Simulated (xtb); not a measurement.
**C2H6S2 (Me2S2): GFN1-xTB**

Aim: the vertical ionisation energy of C2H6S2 (Me2S2) at GFN1-xTB, from 2 runs. 

Program for the calculation: xtb 6.7.1.

10 further runs of the same task are left out: 10 set aside as unsound or not needed.

## (1) Starting point

C2H6S2: 10 atoms, total charge 0, spin state singlet. Geometry: relaxed at GFN2-xTB.

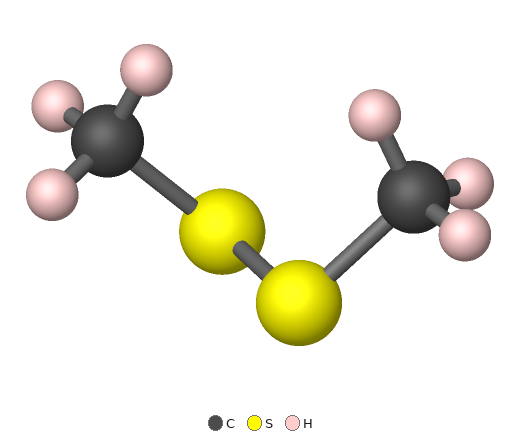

Viewed from a chosen angle; carbon dark grey, sulfur yellow, hydrogen pink.

## (2) Energy and gradient at GFN1-xTB

struc.xyz reads:

```xyz
10

C     -0.32036000    -1.81042000     0.46649000
S      1.20999000    -0.93156000    -0.00293000
S      0.92811000     0.90336000     0.81059000
C      0.11025000     1.81319000    -0.54548000
H     -0.19283000    -2.83522000     0.13597000
H     -0.43882000    -1.77223000     1.54424000
H     -1.17193000    -1.35934000    -0.03313000
H      0.72188000     1.74808000    -1.43921000
H     -0.87858000     1.40116000    -0.72171000
H      0.03230000     2.84299000    -0.21484000
```

Started as:

```bash
$ xtb struc.xyz --json --grad --gfn 1 | tee out.txt
```

The log of the run:

```text
* xtb version 6.7.1
[...]
          :  # basis functions                  40          :
[...]
          :  # electrons                        26          :
[...]
          :  Hamiltonian                  GFN1-xTB          :
[...]
          :  net charge                          0          :
          :  unpaired electrons                  0          :
[...]
   *** convergence criteria satisfied after 9 iterations ***
[...]
         ::                     SUMMARY                     ::
         :::::::::::::::::::::::::::::::::::::::::::::::::::::
         :: total energy             -14.851930605805 Eh    ::
         :: gradient norm              0.013114485602 Eh/a0 ::
         :: HOMO-LUMO gap              4.561844999859 eV    ::
         ::.................................................::
         :: SCC energy               -14.972711314272 Eh    ::
         :: -> electrostatic           0.002818853872 Eh    ::
         :: repulsion energy           0.124360403456 Eh    ::
         :: dispersion energy         -0.003579694989 Eh    ::
         :: halogen bond corr.         0.000000000000 Eh    ::
         :: add. restraining           0.000000000000 Eh    ::
         :: total charge              -0.000000000000 e     ::
         :::::::::::::::::::::::::::::::::::::::::::::::::::::
[...]
        13        2.0000           -0.3983429             -10.8395 (HOMO)
        14                         -0.2306982              -6.2776 (LUMO)
[...]
     #   Z sym  total        # sym  WBO       # sym  WBO       # sym  WBO
 ---------------------------------------------------------------------------
     1   6 C    3.989 --     7 H    0.993     6 H    0.992     5 H    0.986
                             2 S    0.975
     2  16 S    2.214 --     3 S    1.145     1 C    0.975
     3  16 S    2.214 --     2 S    1.145     4 C    0.975
     4   6 C    3.989 --     9 H    0.993     8 H    0.992    10 H    0.986
                             3 S    0.975
     5   1 H    1.008 --     1 C    0.986
     6   1 H    1.016 --     1 C    0.992
     7   1 H    1.013 --     1 C    0.993
     8   1 H    1.016 --     4 C    0.992
     9   1 H    1.013 --     4 C    0.993
    10   1 H    1.008 --     4 C    0.986
 ---------------------------------------------------------------------------
[...]
          | TOTAL ENERGY              -14.851930605805 Eh   |
          | GRADIENT NORM               0.013114485602 Eh/α |
          | HOMO-LUMO GAP               4.561844999859 eV   |
           -------------------------------------------------
[...]
```

Standard error:

```text
normal termination of xtb
```

Run time: 0.046 s. Hardware: 1 thread of Intel Xeon Platinum 8259CL at 2.50GHz (Skylake/Cascade Lake), shared host.

## (3) The doublet cation at the same level

mol.xyz reads:

```xyz
10

C     -0.32036    -1.81042     0.46649
S      1.20999    -0.93156    -0.00293
S      0.92811     0.90336     0.81059
C      0.11025     1.81319    -0.54548
H     -0.19283    -2.83522     0.13597
H     -0.43882    -1.77223     1.54424
H     -1.17193    -1.35934    -0.03313
H      0.72188     1.74808    -1.43921
H     -0.87858     1.40116    -0.72171
H      0.03230     2.84299    -0.21484
```

Started as:

```bash
$ xtb mol.xyz --grad --json --gfn1 --chrg 1 --uhf 1 > out.txt
```

The log of the run:

```text
* xtb version 6.7.1
[...]
[WARNING] Please study the warnings concerning your input carefully
-1- prog_main_parseArguments: The use of '--gfn1' is discouraged, please use '--gfn 1' next time
########################################################################
[...]
          :  # basis functions                  40          :
[...]
          :  # electrons                        25          :
[...]
          :  Hamiltonian                  GFN1-xTB          :
[...]
          :  net charge                          1          :
          :  unpaired electrons                  1          :
[...]
   *** convergence criteria satisfied after 15 iterations ***
[...]
         ::                     SUMMARY                     ::
         :::::::::::::::::::::::::::::::::::::::::::::::::::::
         :: total energy             -14.321655578955 Eh    ::
         :: gradient norm              0.027078688430 Eh/a0 ::
         :: HOMO-LUMO gap              4.264543081757 eV    ::
         ::.................................................::
         :: SCC energy               -14.442436287422 Eh    ::
         :: -> electrostatic           0.114164299232 Eh    ::
         :: repulsion energy           0.124360403456 Eh    ::
         :: dispersion energy         -0.003579694989 Eh    ::
         :: halogen bond corr.         0.000000000000 Eh    ::
         :: add. restraining           0.000000000000 Eh    ::
         :: total charge               1.000000000000 e     ::
         :::::::::::::::::::::::::::::::::::::::::::::::::::::
[...]
        13        1.3587           -0.6622613             -18.0210 (HOMO)
        14                         -0.5055422             -13.7565 (LUMO)
[...]
     #   Z sym  total        # sym  WBO       # sym  WBO       # sym  WBO
 ---------------------------------------------------------------------------
     1   6 C    3.859 --     5 H    0.961     2 S    0.955     6 H    0.950
                             7 H    0.948
     2  16 S    2.226 --     3 S    1.171     1 C    0.955
     3  16 S    2.226 --     2 S    1.171     4 C    0.955
     4   6 C    3.859 --    10 H    0.961     3 S    0.955     8 H    0.950
                             9 H    0.947
     5   1 H    0.986 --     1 C    0.961
     6   1 H    0.971 --     1 C    0.950
     7   1 H    0.973 --     1 C    0.948
     8   1 H    0.972 --     4 C    0.950
     9   1 H    0.972 --     4 C    0.947
    10   1 H    0.986 --     4 C    0.961
 ---------------------------------------------------------------------------
[...]
          | TOTAL ENERGY              -14.321655578955 Eh   |
          | GRADIENT NORM               0.027078688430 Eh/α |
          | HOMO-LUMO GAP               4.264543081757 eV   |
           -------------------------------------------------
[...]
```

Standard error:

```text
normal termination of xtb
```

It took 0.055 s on 1 thread of Intel Xeon Platinum 8259CL at 2.50GHz (Skylake/Cascade Lake), shared host.

## (4) Outcome

Level: GFN1-xTB.

| quantity | value |
| --- | --- |
| singlet C2H6S2: total energy | -14.85193 Eh |
| singlet C2H6S2: dipole moment | 1.50 D |
| singlet C2H6S2: HOMO energy | -10.84 eV |
| singlet C2H6S2: LUMO energy | -6.28 eV |
| singlet C2H6S2: HOMO–LUMO gap | 4.56 eV |
| singlet C2H6S2: dispersion energy | -9.40 kJ/mol |
| singlet C2H6S2: largest force on an atom | 0.355 eV/Å |
| doublet cation: total energy | -14.32166 Eh |
| doublet cation: HOMO energy (partly filled) | -18.02 eV |
| doublet cation: LUMO energy | -13.76 eV |
| doublet cation: dispersion energy | -9.40 kJ/mol |
| doublet cation: largest force on an atom | 0.683 eV/Å |
| vertical ionisation energy (to the doublet cation) | 14.430 eV |

**Reading.** The vertical ionisation energy comes to 14.43 eV (333 kcal/mol). The largest force (singlet C2H6S2) is 0.35 eV/Å: the shape isn't a stationary point for this species at this level. No empirical shift is applied, and without it xTB methods put this difference several eV too high. Mulliken charges (singlet C2H6S2) run from -0.07 on S3 to +0.04 on H5. Mulliken charges (doublet cation) run from +0.02 on C4 to +0.15 on S3.
